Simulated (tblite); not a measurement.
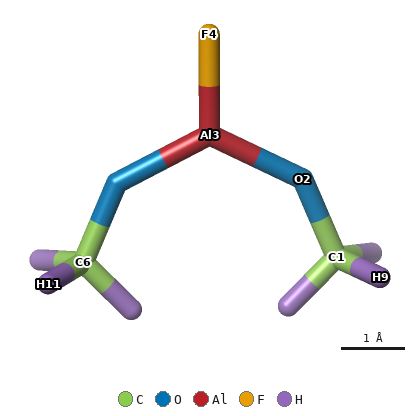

Figure 1. The structure as given in the input (stick view, seen at a tilt; atoms are numbered from 1 in the order of the input). Sticks mark near contacts. Bond lengths as drawn: Al–F 1.64 Å, Al–O 1.67 Å, C–H 1.09 to 1.10 Å and C–O 1.40 Å.

**Run report: C₂H₆AlFO₂, energy and gradient calculation**

The run: energy and gradient calculation of C₂H₆AlFO₂, SMILES C[O][Al]([F])[O]C. Method and program: GFN1-xTB, U-SCC (tblite 0.8.0).

The geometry comes from this level: PBE0-D4/def2-TZVP.

Input file (run.py):
```python
# GFN1-xTB energy and gradient
import json
import numpy as np
from tblite.interface import Calculator

symbols = ["C", "O", "Al", "F", "O", "C", "H", "H", "H", "H", "H", "H"]
numbers = np.array([6, 8, 13, 9, 8, 6, 1, 1, 1, 1, 1, 1])
positions = np.array([  # bohr
    [-2.333245, -3.005798, 1.057113],
    [-2.402598, -0.542162, 1.994228],
    [-0.903289, 2.208523, 1.623275],
    [-1.878010, 4.584098, 3.353886],
    [1.496096, 2.761835, -0.347143],
    [2.970649, 1.500443, -2.131611],
    [-1.987047, -4.340890, 2.599129],
    [-0.855668, -3.281131, -0.369630],
    [-4.150783, -3.486356, 0.194075],
    [4.961098, 1.552977, -1.570551],
    [2.803220, 2.429243, -3.972582],
    [2.425086, -0.484904, -2.365748],
])

calculator = Calculator("GFN1-xTB", numbers, positions, charge=0, uhf=0)
calculator.set("accuracy", 0.1)
calculator.add("spin-polarization", 1.0)
wfn = calculator.singlepoint()

print(f"total energy: {wfn.get('energy'):.8f} Eh")
eps = np.atleast_2d(wfn.get("orbital-energies")) * 27.211386
occ = np.atleast_2d(wfn.get("orbital-occupations"))
filled = occ.sum(axis=0) if eps.shape[0] == 1 else occ[0]
homo = np.nonzero(filled > 0.5)[0].max()
print("  MO   occupation   energy/eV")
for i in range(max(0, homo - 4), min(eps.shape[1], homo + 5)):
    print(f"{i + 1:4d} {filled[i]:10.4f} {eps[0, i]:12.4f}")
mu = wfn.get("dipole") * 2.541746
print(f"dipole: {np.linalg.norm(mu):.4f} D, components " + " ".join(f"{c:.4f}" for c in mu))
q = wfn.get("charges")
g = wfn.get("gradient")
print("atom     charge      dE/dx        dE/dy        dE/dz   (Eh/bohr)")
for i, s in enumerate(symbols):
    print(f"{s:<2}{i + 1:<3} {q[i]:9.4f} {g[i, 0]:12.7f} {g[i, 1]:12.7f} {g[i, 2]:12.7f}")
print(f"gradient norm {np.linalg.norm(g):.6f} Eh/bohr")
out = {k: np.asarray(wfn.get(k)).tolist() for k in ("energy", "gradient", "charges", "dipole", "orbital-energies", "orbital-occupations")}
out.update(symbols=symbols, positions=(positions * 0.529177210903).tolist())
json.dump(out, open("results.json", "w"))
```

Hardware: 1 thread of Intel Xeon @ 2.50GHz (Skylake/Cascade Lake), 189 GiB of memory available, shared host.

Command:
```bash
python run.py
```

What the program printed:
```
------------------------------------------------------------
  cycle        total energy    energy error   density error
------------------------------------------------------------
      1     -23.00568614247  -2.3150507E+01   4.6718275E-01
      2     -23.43389617115  -4.2821003E-01   2.2242523E-01
      3     -23.43620950314  -2.3133320E-03   8.9798454E-02
      4     -23.43454822792   1.6612752E-03   2.0556046E-02
      5     -23.43687208004  -2.3238521E-03   1.2963208E-02
      6     -23.43821542758  -1.3433475E-03   3.3346526E-03
      7     -23.43831082895  -9.5401368E-05   5.3573603E-05
      8     -23.43831084806  -1.9111003E-08   1.5355336E-05
      9     -23.43831083154   1.6515862E-08   4.5232335E-05
     10     -23.43831084805  -1.6508910E-08   1.0401108E-05
     11     -23.43831084893  -8.7407059E-10   6.0536263E-07
------------------------------------------------------------

 total:                                   0.023 sec
total energy: -23.43831085 Eh
  MO   occupation   energy/eV
  14     1.0000     -13.7234
  15     1.0000     -13.1433
  16     1.0000     -12.7624
  17     1.0000     -12.5028
  18     1.0000     -12.3456
  19     0.0000      -7.8169
  20     0.0000      -4.3816
  21     0.0000      -3.7960
  22     0.0000      -2.8498
dipole: 4.6538 D, components 1.4741 -3.5650 -2.6030
atom     charge      dE/dx        dE/dy        dE/dz   (Eh/bohr)
C 1      0.1961    0.0002602    0.0148902    0.0049995
O 2     -0.4906    0.0048434   -0.0120090   -0.0086626
Al3      0.7723    0.0038930   -0.0092047   -0.0068201
F 4     -0.3091   -0.0019662    0.0047752    0.0034955
O 5     -0.4908    0.0050474   -0.0119829   -0.0088276
C 6      0.1961   -0.0093454    0.0067869    0.0108767
H 7      0.0235   -0.0008848    0.0020615   -0.0019130
H 8      0.0161   -0.0013623    0.0016732    0.0018362
H 9      0.0235    0.0023608    0.0008412    0.0016889
H 10     0.0234   -0.0028932    0.0004687   -0.0007538
H 11     0.0235    0.0003897   -0.0008567    0.0028377
H 12     0.0160   -0.0003427    0.0025563    0.0012428
gradient norm 0.035009 Eh/bohr
```

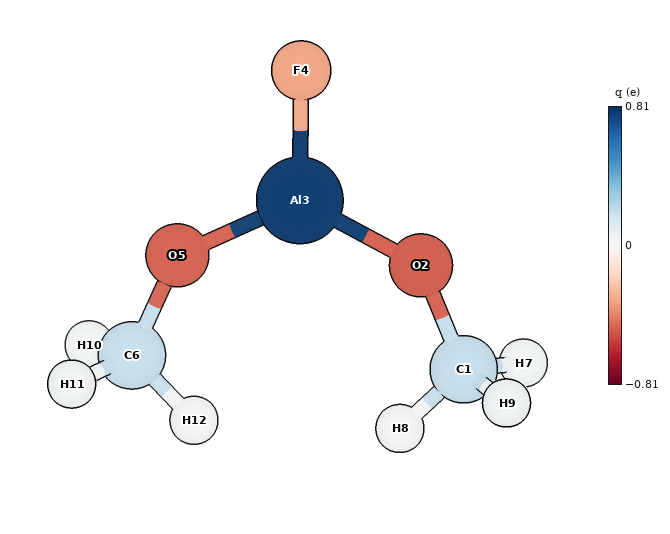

Figure 2. Mulliken charges, as the colour of each atom (ball-and-stick view, seen at a tilt; atoms are numbered from 1 in the order of the input). By element: C +0.20, O −0.49, Al +0.77, F −0.31 and H +0.02 e.

Key numbers:

```tsv
quantity	value
outcome	converged
total energy	−23.438311 hartree
basis functions	41
largest force	0.816 eV/Å
HOMO	−12.35 eV
LUMO	−7.82 eV
dipole moment	4.65 D
peak memory	0.067 GiB
```

The tblite run behind this (12 atoms in its input) needed 0.4 s of wall time on one thread of Intel Xeon at 2.5 GHz (Skylake/Cascade Lake). The machine was shared with other jobs.
